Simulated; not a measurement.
**Molecular dynamics, with input and output: SiNH$_{7}$O$_{2}$ (part 1 of 3)**

The run: molecular dynamics of SiNH$_{7}$O$_{2}$. Method and program: RKS PBE/6-31G*.

It belongs to a series of runs on one base structure; here: dynamics from the highest image of the converged band. Figures and captions count atoms from 1; the log counts them from 0 in places.

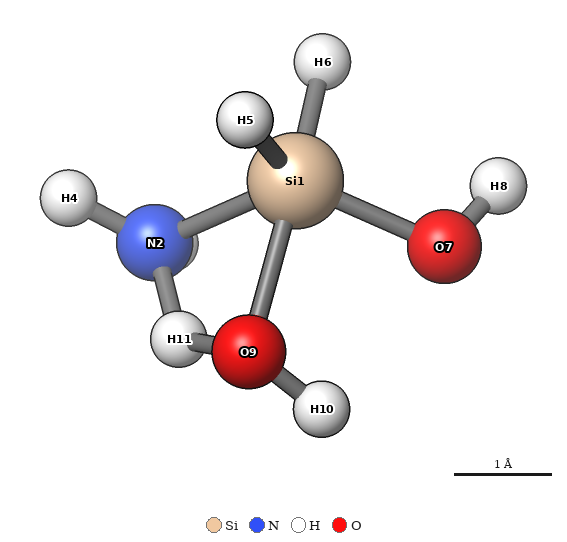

Figure 1. The structure as given in the input (ball-and-stick view, seen at a tilt; atoms are numbered from 1 in the order of the input).

**The input**
```yaml
crystal:
  periodic: [false, false, false]
  atoms:
    - { symbol: Si, position_ang: [0.003203, -0.285233, 0.225941] }
    - { symbol: "N", position_ang: [0.263232, -0.137543, 2.120739] }
    - { symbol: H, position_ang: [-0.59322, -0.147761, 2.684392] }
    - { symbol: H, position_ang: [0.837755, 0.662292, 2.411208] }
    - { symbol: H, position_ang: [1.110869, 0.426974, -0.490846] }
    - { symbol: H, position_ang: [-1.127949, 0.755025, 0.147517] }
    - { symbol: O, position_ang: [-0.909583, -1.57487, -0.416389] }
    - { symbol: H, position_ang: [-1.778273, -1.22649, -0.700485] }
    - { symbol: O, position_ang: [1.271793, -1.710557, 0.747761] }
    - { symbol: H, position_ang: [0.825064, -2.56861, 0.590063] }
    - { symbol: H, position_ang: [0.92031, -1.198527, 1.842802] }
basis:
  gaussian: { orbitals: "6-31G*" }
hamiltonian:
  xc: pbe
md:
  timestep: 0.5
  n_steps: 164
  ensemble: nve
  temperature: 100.0
  initial_velocities: maxwell_boltzmann
  seed: 7095
```

Machine: 1 thread of Arm Neoverse V2, 24 GiB of memory available, shared host.

Launch command:
```bash
dft run input.yaml --threads 1 --pin off --max-ram 2048MiB --backend cpu --events-out ev --progress --plain --runs-dir out
```

**Output**
```
Engine: dft, aarch64-unknown-linux-gnu
Functional definition: PBE
  parameter kappa = 0.804
  parameter beta = 0.06672455060314922
  exchange = pbe_x(kappa = kappa, mu = beta*pi^2/3)
  correlation = pbe_c(beta = beta)
980 factors; their error is unknown
mean field evaluation 1: about -13552.6822 eV, gradient 8.4e1 eV
mean field evaluation 2: about -13513.8515 eV, gradient 1.6e2 eV
mean field evaluation 4: about -13565.0488 eV, gradient 1.3e1 eV
mean field evaluation 8: about -13565.3977 eV, gradient 2.5e-1 eV
mean field evaluation 16: about -13565.3363 eV, gradient 6.2e-5 eV
mean field -13565.33626612 eV, -498.5169128648 hartree, gradient 6.2e-5 eV, S^2 0.000000; 0 other end points of the search recorded, 0 dependent functions left out
the calculation of the forces begins
reference -13565.33629686 eV, -498.5169139943 hartree; 22, 22 occupied and 56, 56 virtual orbitals, 980 factors
md step     0: t =     0.00 fs  T =   100.0 K  F+E_penalty+E_count = -13565.33626612 eV  E_kin = 0.116334 eV  conserved = -13565.21993212 eV  (26 SCF iters)
these checks for a lower state are left out or cut short: starts, cluster_reference, orbital_swaps, neighbouring_geometries, increment
980 factors; their error is unknown
mean field -13565.33466560 eV, -498.5168540469 hartree, gradient 1.2e-5 eV, S^2 0.000000; 0 other end points of the search recorded, 0 dependent functions left out
the calculation of the forces begins
reference -13565.33469634 eV, -498.5168551766 hartree; 22, 22 occupied and 56, 56 virtual orbitals, 980 factors
md step     1: t =     0.50 fs  T =    98.6 K  F+E_penalty+E_count = -13565.33466560 eV  E_kin = 0.114755 eV  conserved = -13565.21991021 eV  (31 SCF iters)
[... from here on the SCF iterations and repeated set-up lines of each step are left out, up to the last step ...]
md step     2: t =     1.00 fs  T =    94.9 K  F+E_penalty+E_count = -13565.33026030 eV  E_kin = 0.110409 eV  conserved = -13565.21985140 eV  (30 SCF iters)
md step     3: t =     1.50 fs  T =    89.6 K  F+E_penalty+E_count = -13565.32396753 eV  E_kin = 0.104191 eV  conserved = -13565.21977615 eV  (30 SCF iters)
md step     4: t =     2.00 fs  T =    83.6 K  F+E_penalty+E_count = -13565.31696580 eV  E_kin = 0.097256 eV  conserved = -13565.21970971 eV  (30 SCF iters)
md step     5: t =     2.50 fs  T =    77.9 K  F+E_penalty+E_count = -13565.31029733 eV  E_kin = 0.090625 eV  conserved = -13565.21967226 eV  (30 SCF iters)
md step     6: t =     3.00 fs  T =    73.0 K  F+E_penalty+E_count = -13565.30455392 eV  E_kin = 0.084884 eV  conserved = -13565.21966994 eV  (30 SCF iters)
md step     7: t =     3.50 fs  T =    68.8 K  F+E_penalty+E_count = -13565.29978397 eV  E_kin = 0.080091 eV  conserved = -13565.21969253 eV  (30 SCF iters)
md step     8: t =     4.00 fs  T =    65.3 K  F+E_penalty+E_count = -13565.29564526 eV  E_kin = 0.075924 eV  conserved = -13565.21972094 eV  (31 SCF iters)
md step     9: t =     4.50 fs  T =    61.9 K  F+E_penalty+E_count = -13565.29169909 eV  E_kin = 0.071962 eV  conserved = -13565.21973715 eV  (31 SCF iters)
md step    10: t =     5.00 fs  T =    58.4 K  F+E_penalty+E_count = -13565.28768984 eV  E_kin = 0.067957 eV  conserved = -13565.21973253 eV  (31 SCF iters)
md step    11: t =     5.50 fs  T =    55.0 K  F+E_penalty+E_count = -13565.28368266 eV  E_kin = 0.063972 eV  conserved = -13565.21971024 eV  (31 SCF iters)
md step    12: t =     6.00 fs  T =    51.9 K  F+E_penalty+E_count = -13565.28001868 eV  E_kin = 0.060336 eV  conserved = -13565.21968230 eV  (30 SCF iters)
md step    13: t =     6.50 fs  T =    49.4 K  F+E_penalty+E_count = -13565.27712946 eV  E_kin = 0.057466 eV  conserved = -13565.21966371 eV  (31 SCF iters)
md step    14: t =     7.00 fs  T =    47.8 K  F+E_penalty+E_count = -13565.27530292 eV  E_kin = 0.055637 eV  conserved = -13565.21966617 eV  (23 SCF iters)
md step    15: t =     7.50 fs  T =    47.1 K  F+E_penalty+E_count = -13565.27449996 eV  E_kin = 0.054807 eV  conserved = -13565.21969334 eV  (22 SCF iters)
md step    16: t =     8.00 fs  T =    46.9 K  F+E_penalty+E_count = -13565.27429716 eV  E_kin = 0.054558 eV  conserved = -13565.21973895 eV  (31 SCF iters)
md step    17: t =     8.50 fs  T =    46.6 K  F+E_penalty+E_count = -13565.27398389 eV  E_kin = 0.054195 eV  conserved = -13565.21978878 eV  (26 SCF iters)
md step    18: t =     9.00 fs  T =    45.5 K  F+E_penalty+E_count = -13565.27278761 eV  E_kin = 0.052963 eV  conserved = -13565.21982480 eV  (31 SCF iters)
md step    19: t =     9.50 fs  T =    43.3 K  F+E_penalty+E_count = -13565.27015660 eV  E_kin = 0.050325 eV  conserved = -13565.21983158 eV  (31 SCF iters)
md step    20: t =    10.00 fs  T =    39.7 K  F+E_penalty+E_count = -13565.26600012 eV  E_kin = 0.046198 eV  conserved = -13565.21980251 eV  (32 SCF iters)
md step    21: t =    10.50 fs  T =    35.3 K  F+E_penalty+E_count = -13565.26078740 eV  E_kin = 0.041043 eV  conserved = -13565.21974405 eV  (31 SCF iters)
md step    22: t =    11.00 fs  T =    30.7 K  F+E_penalty+E_count = -13565.25544208 eV  E_kin = 0.035767 eV  conserved = -13565.21967522 eV  (31 SCF iters)
md step    23: t =    11.50 fs  T =    27.0 K  F+E_penalty+E_count = -13565.25104318 eV  E_kin = 0.031422 eV  conserved = -13565.21962118 eV  (24 SCF iters)
md step    24: t =    12.00 fs  T =    24.8 K  F+E_penalty+E_count = -13565.24843470 eV  E_kin = 0.028832 eV  conserved = -13565.21960239 eV  (24 SCF iters)
md step    25: t =    12.50 fs  T =    24.3 K  F+E_penalty+E_count = -13565.24791103 eV  E_kin = 0.028286 eV  conserved = -13565.21962456 eV  (23 SCF iters)
md step    26: t =    13.00 fs  T =    25.3 K  F+E_penalty+E_count = -13565.24912916 eV  E_kin = 0.029453 eV  conserved = -13565.21967576 eV  (22 SCF iters)
md step    27: t =    13.50 fs  T =    27.1 K  F+E_penalty+E_count = -13565.25129234 eV  E_kin = 0.031560 eV  conserved = -13565.21973236 eV  (31 SCF iters)
md step    28: t =    14.00 fs  T =    29.0 K  F+E_penalty+E_count = -13565.25351345 eV  E_kin = 0.033743 eV  conserved = -13565.21977075 eV  (31 SCF iters)
md step    29: t =    14.50 fs  T =    30.4 K  F+E_penalty+E_count = -13565.25518080 eV  E_kin = 0.035403 eV  conserved = -13565.21977785 eV  (31 SCF iters)
md step    30: t =    15.00 fs  T =    31.3 K  F+E_penalty+E_count = -13565.25616550 eV  E_kin = 0.036410 eV  conserved = -13565.21975518 eV  (31 SCF iters)
md step    31: t =    15.50 fs  T =    31.9 K  F+E_penalty+E_count = -13565.25680342 eV  E_kin = 0.037087 eV  conserved = -13565.21971616 eV  (30 SCF iters)
md step    32: t =    16.00 fs  T =    32.7 K  F+E_penalty+E_count = -13565.25769042 eV  E_kin = 0.038012 eV  conserved = -13565.21967891 eV  (32 SCF iters)
md step    33: t =    16.50 fs  T =    34.2 K  F+E_penalty+E_count = -13565.25940052 eV  E_kin = 0.039742 eV  conserved = -13565.21965870 eV  (32 SCF iters)
md step    34: t =    17.00 fs  T =    36.6 K  F+E_penalty+E_count = -13565.26224677 eV  E_kin = 0.042584 eV  conserved = -13565.21966251 eV  (32 SCF iters)
md step    35: t =    17.50 fs  T =    40.0 K  F+E_penalty+E_count = -13565.26617048 eV  E_kin = 0.046483 eV  conserved = -13565.21968723 eV  (29 SCF iters)
md step    36: t =    18.00 fs  T =    43.9 K  F+E_penalty+E_count = -13565.27078688 eV  E_kin = 0.051065 eV  conserved = -13565.21972194 eV  (31 SCF iters)
md step    37: t =    18.50 fs  T =    48.0 K  F+E_penalty+E_count = -13565.27555630 eV  E_kin = 0.055804 eV  conserved = -13565.21975204 eV  (30 SCF iters)
md step    38: t =    19.00 fs  T =    51.8 K  F+E_penalty+E_count = -13565.28001228 eV  E_kin = 0.060248 eV  conserved = -13565.21976474 eV  (31 SCF iters)
md step    39: t =    19.50 fs  T =    55.2 K  F+E_penalty+E_count = -13565.28395944 eV  E_kin = 0.064205 eV  conserved = -13565.21975457 eV  (31 SCF iters)
md step    40: t =    20.00 fs  T =    58.3 K  F+E_penalty+E_count = -13565.28755810 eV  E_kin = 0.067832 eV  conserved = -13565.21972618 eV  (31 SCF iters)
md step    41: t =    20.50 fs  T =    61.5 K  F+E_penalty+E_count = -13565.29124799 eV  E_kin = 0.071554 eV  conserved = -13565.21969389 eV  (30 SCF iters)
md step    42: t =    21.00 fs  T =    65.2 K  F+E_penalty+E_count = -13565.29552330 eV  E_kin = 0.075847 eV  conserved = -13565.21967635 eV  (31 SCF iters)
md step    43: t =    21.50 fs  T =    69.6 K  F+E_penalty+E_count = -13565.30064840 eV  E_kin = 0.080962 eV  conserved = -13565.21968672 eV  (31 SCF iters)
md step    44: t =    22.00 fs  T =    74.6 K  F+E_penalty+E_count = -13565.30645716 eV  E_kin = 0.086732 eV  conserved = -13565.21972523 eV  (31 SCF iters)
md step    45: t =    22.50 fs  T =    79.6 K  F+E_penalty+E_count = -13565.31235393 eV  E_kin = 0.092577 eV  conserved = -13565.21977724 eV  (30 SCF iters)
md step    46: t =    23.00 fs  T =    84.0 K  F+E_penalty+E_count = -13565.31753847 eV  E_kin = 0.097718 eV  conserved = -13565.21982036 eV  (31 SCF iters)
md step    47: t =    23.50 fs  T =    87.3 K  F+E_penalty+E_count = -13565.32135136 eV  E_kin = 0.101516 eV  conserved = -13565.21983489 eV  (30 SCF iters)
md step    48: t =    24.00 fs  T =    89.2 K  F+E_penalty+E_count = -13565.32357550 eV  E_kin = 0.103763 eV  conserved = -13565.21981279 eV  (30 SCF iters)
md step    49: t =    24.50 fs  T =    90.1 K  F+E_penalty+E_count = -13565.32455849 eV  E_kin = 0.104797 eV  conserved = -13565.21976127 eV  (30 SCF iters)
md step    50: t =    25.00 fs  T =    90.6 K  F+E_penalty+E_count = -13565.32511303 eV  E_kin = 0.105417 eV  conserved = -13565.21969650 eV  (31 SCF iters)
md step    51: t =    25.50 fs  T =    91.7 K  F+E_penalty+E_count = -13565.32626229 eV  E_kin = 0.106625 eV  conserved = -13565.21963749 eV  (30 SCF iters)
md step    52: t =    26.00 fs  T =    94.0 K  F+E_penalty+E_count = -13565.32893867 eV  E_kin = 0.109339 eV  conserved = -13565.21959988 eV  (30 SCF iters)
md step    53: t =    26.50 fs  T =    98.1 K  F+E_penalty+E_count = -13565.33374127 eV  E_kin = 0.114150 eV  conserved = -13565.21959083 eV  (30 SCF iters)
md step    54: t =    27.00 fs  T =   104.2 K  F+E_penalty+E_count = -13565.34081993 eV  E_kin = 0.121211 eV  conserved = -13565.21960928 eV  (28 SCF iters)
md step    55: t =    27.50 fs  T =   112.0 K  F+E_penalty+E_count = -13565.34989414 eV  E_kin = 0.130247 eV  conserved = -13565.21964727 eV  (31 SCF iters)
md step    56: t =    28.00 fs  T =   120.9 K  F+E_penalty+E_count = -13565.36038118 eV  E_kin = 0.140688 eV  conserved = -13565.21969318 eV  (31 SCF iters)
md step    57: t =    28.50 fs  T =   130.5 K  F+E_penalty+E_count = -13565.37158281 eV  E_kin = 0.151848 eV  conserved = -13565.21973526 eV  (32 SCF iters)
md step    58: t =    29.00 fs  T =   140.2 K  F+E_penalty+E_count = -13565.38287179 eV  E_kin = 0.163106 eV  conserved = -13565.21976545 eV  (31 SCF iters)
md step    59: t =    29.50 fs  T =   149.6 K  F+E_penalty+E_count = -13565.39381746 eV  E_kin = 0.174035 eV  conserved = -13565.21978224 eV  (31 SCF iters)
md step    60: t =    30.00 fs  T =   158.5 K  F+E_penalty+E_count = -13565.40420692 eV  E_kin = 0.184416 eV  conserved = -13565.21979140 eV  (31 SCF iters)
md step    61: t =    30.50 fs  T =   166.9 K  F+E_penalty+E_count = -13565.41395557 eV  E_kin = 0.194154 eV  conserved = -13565.21980162 eV  (31 SCF iters)
md step    62: t =    31.00 fs  T =   174.6 K  F+E_penalty+E_count = -13565.42296672 eV  E_kin = 0.203148 eV  conserved = -13565.21981893 eV  (31 SCF iters)
md step    63: t =    31.50 fs  T =   181.5 K  F+E_penalty+E_count = -13565.43103949 eV  E_kin = 0.211199 eV  conserved = -13565.21984004 eV  (31 SCF iters)
md step    64: t =    32.00 fs  T =   187.4 K  F+E_penalty+E_count = -13565.43791652 eV  E_kin = 0.218064 eV  conserved = -13565.21985220 eV  (31 SCF iters)
md step    65: t =    32.50 fs  T =   192.2 K  F+E_penalty+E_count = -13565.44347108 eV  E_kin = 0.223630 eV  conserved = -13565.21984084 eV  (30 SCF iters)
md step    66: t =    33.00 fs  T =   196.1 K  F+E_penalty+E_count = -13565.44792141 eV  E_kin = 0.228121 eV  conserved = -13565.21980041 eV  (29 SCF iters)
md step    67: t =    33.50 fs  T =   199.6 K  F+E_penalty+E_count = -13565.45191307 eV  E_kin = 0.232173 eV  conserved = -13565.21974008 eV  (30 SCF iters)
md step    68: t =    34.00 fs  T =   203.5 K  F+E_penalty+E_count = -13565.45638028 eV  E_kin = 0.236699 eV  conserved = -13565.21968103 eV  (30 SCF iters)
md step    69: t =    34.50 fs  T =   208.5 K  F+E_penalty+E_count = -13565.46223347 eV  E_kin = 0.242589 eV  conserved = -13565.21964466 eV  (29 SCF iters)
md step    70: t =    35.00 fs  T =   215.2 K  F+E_penalty+E_count = -13565.47003714 eV  E_kin = 0.250395 eV  conserved = -13565.21964198 eV  (28 SCF iters)
md step    71: t =    35.50 fs  T =   223.6 K  F+E_penalty+E_count = -13565.47984062 eV  E_kin = 0.260171 eV  conserved = -13565.21966948 eV  (30 SCF iters)
md step    72: t =    36.00 fs  T =   233.4 K  F+E_penalty+E_count = -13565.49122868 eV  E_kin = 0.271516 eV  conserved = -13565.21971247 eV  (30 SCF iters)
md step    73: t =    36.50 fs  T =   243.9 K  F+E_penalty+E_count = -13565.50354121 eV  E_kin = 0.283787 eV  conserved = -13565.21975385 eV  (27 SCF iters)
md step    74: t =    37.00 fs  T =   254.8 K  F+E_penalty+E_count = -13565.51614211 eV  E_kin = 0.296362 eV  conserved = -13565.21978056 eV  (30 SCF iters)
md step    75: t =    37.50 fs  T =   265.5 K  F+E_penalty+E_count = -13565.52862968 eV  E_kin = 0.308844 eV  conserved = -13565.21978557 eV  (30 SCF iters)
md step    76: t =    38.00 fs  T =   276.1 K  F+E_penalty+E_count = -13565.54093704 eV  E_kin = 0.321166 eV  conserved = -13565.21977108 eV  (30 SCF iters)
md step    77: t =    38.50 fs  T =   286.7 K  F+E_penalty+E_count = -13565.55330389 eV  E_kin = 0.333558 eV  conserved = -13565.21974546 eV  (30 SCF iters)
md step    78: t =    39.00 fs  T =   297.8 K  F+E_penalty+E_count = -13565.56614282 eV  E_kin = 0.346421 eV  conserved = -13565.21972202 eV  (30 SCF iters)
md step    79: t =    39.50 fs  T =   309.5 K  F+E_penalty+E_count = -13565.57982707 eV  E_kin = 0.360111 eV  conserved = -13565.21971582 eV  (31 SCF iters)
md step    80: t =    40.00 fs  T =   322.1 K  F+E_penalty+E_count = -13565.59445260 eV  E_kin = 0.374714 eV  conserved = -13565.21973881 eV  (30 SCF iters)
md step    81: t =    40.50 fs  T =   335.1 K  F+E_penalty+E_count = -13565.60965859 eV  E_kin = 0.389866 eV  conserved = -13565.21979267 eV  (29 SCF iters)
md step    82: t =    41.00 fs  T =   347.9 K  F+E_penalty+E_count = -13565.62461073 eV  E_kin = 0.404746 eV  conserved = -13565.21986433 eV  (29 SCF iters)
md step    83: t =    41.50 fs  T =   359.6 K  F+E_penalty+E_count = -13565.63821387 eV  E_kin = 0.418287 eV  conserved = -13565.21992733 eV  (29 SCF iters)
md step    84: t =    42.00 fs  T =   369.3 K  F+E_penalty+E_count = -13565.64952065 eV  E_kin = 0.429568 eV  conserved = -13565.21995291 eV  (30 SCF iters)
md step    85: t =    42.50 fs  T =   376.7 K  F+E_penalty+E_count = -13565.65817115 eV  E_kin = 0.438246 eV  conserved = -13565.21992552 eV  (29 SCF iters)
md step    86: t =    43.00 fs  T =   382.3 K  F+E_penalty+E_count = -13565.66462801 eV  E_kin = 0.444775 eV  conserved = -13565.21985280 eV  (29 SCF iters)
md step    87: t =    43.50 fs  T =   387.0 K  F+E_penalty+E_count = -13565.67003865 eV  E_kin = 0.450270 eV  conserved = -13565.21976867 eV  (29 SCF iters)
md step    88: t =    44.00 fs  T =   392.0 K  F+E_penalty+E_count = -13565.67572502 eV  E_kin = 0.456011 eV  conserved = -13565.21971451 eV  (28 SCF iters)
md step    89: t =    44.50 fs  T =   397.8 K  F+E_penalty+E_count = -13565.68254936 eV  E_kin = 0.462831 eV  conserved = -13565.21971835 eV  (30 SCF iters)
md step    90: t =    45.00 fs  T =   404.6 K  F+E_penalty+E_count = -13565.69048764 eV  E_kin = 0.470709 eV  conserved = -13565.21977905 eV  (30 SCF iters)
md step    91: t =    45.50 fs  T =   411.6 K  F+E_penalty+E_count = -13565.69864267 eV  E_kin = 0.478774 eV  conserved = -13565.21986866 eV  (29 SCF iters)
md step    92: t =    46.00 fs  T =   417.5 K  F+E_penalty+E_count = -13565.70566540 eV  E_kin = 0.485716 eV  conserved = -13565.21994924 eV  (27 SCF iters)
md step    93: t =    46.50 fs  T =   421.5 K  F+E_penalty+E_count = -13565.71033692 eV  E_kin = 0.490345 eV  conserved = -13565.21999143 eV  (28 SCF iters)
```

The PBE/6-31G* dynamics run behind this (11 atoms in its input) took 6.5 min of wall time on one thread of Arm Neoverse V2. The machine was shared with other jobs. The program was a development build.
